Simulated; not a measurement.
```cif
data_structure
_symmetry_space_group_name_H-M 'P 1'
_symmetry_Int_Tables_number 1
_cell_length_a 5.5119
_cell_length_b 5.5119
_cell_length_c 6.9314
_cell_angle_alpha 90.000
_cell_angle_beta 90.000
_cell_angle_gamma 120.000
_cell_volume 182.37
loop_
_atom_site_label
_atom_site_type_symbol
_atom_site_fract_x
_atom_site_fract_y
_atom_site_fract_z
_atom_site_occupancy
V1 V 0.00000 0.00000 0.00000 1
Mo1 Mo 0.33333 0.66667 0.00000 1
Mo2 Mo 0.66667 0.33333 0.00000 1
S1 S 0.67600 0.00000 0.77678 1
S2 S 0.32400 0.32400 0.77678 1
S3 S 0.00000 0.67600 0.77678 1
S4 S 0.32400 0.00000 0.22322 1
S5 S 0.00000 0.32400 0.22322 1
S6 S 0.67600 0.67600 0.22322 1
```

Space group P-31m; a structure generated by program, which may or may not match a known phase; not relaxed (largest force 0.5 eV/Å); computed pressure about −6 GPa in this cell; computed without spin polarisation.

All numbers below come from DFT LDA, scalar-relativistic, plane waves, PAW.

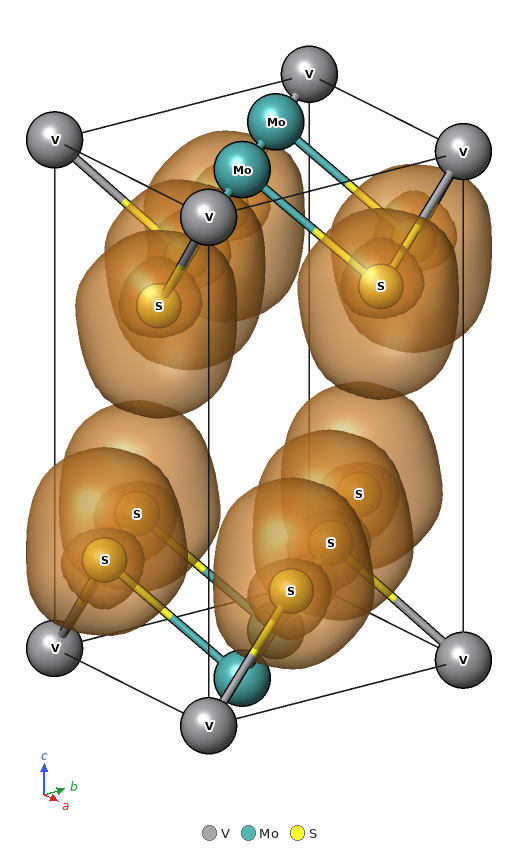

VMo2S6. Isosurface of the electron localisation function at 0.7 (orange), seen slightly off an axis. Core shells and regions of very low density are left out. Sticks mark near contacts.

In a PAW calculation such maps are meaningful between the atoms, not at the nuclei.

Q: Where are the electrons localised?

A: At this value the surface marks out six regions wrapped around S (the valence shell of each), counted in one cell of 9 atoms. Regions shared between cells count once.

Values along some short contacts:
V–S (2.36 Å): the ELF peaks at about 0.85 in the valence shell of S, 0.8 Å from its nucleus, and is about 0.45 at the midpoint. Mo–S (2.42 Å): the ELF peaks at about 0.85 in the valence shell of S, 0.8 Å from its nucleus, and is about 0.40 at the midpoint.

The LDA single point behind this (9 atoms in its input) took 5.1 min (wall time) on one thread of Arm Neoverse V2, with a peak memory of 1.4 GiB. Launch command: `dft run input.yaml --threads 1 --pin off --max-ram 2560MiB --backend cpu --events-out ev --progress --plain --runs-dir out`. The host was shared with other jobs. The program was a development build.
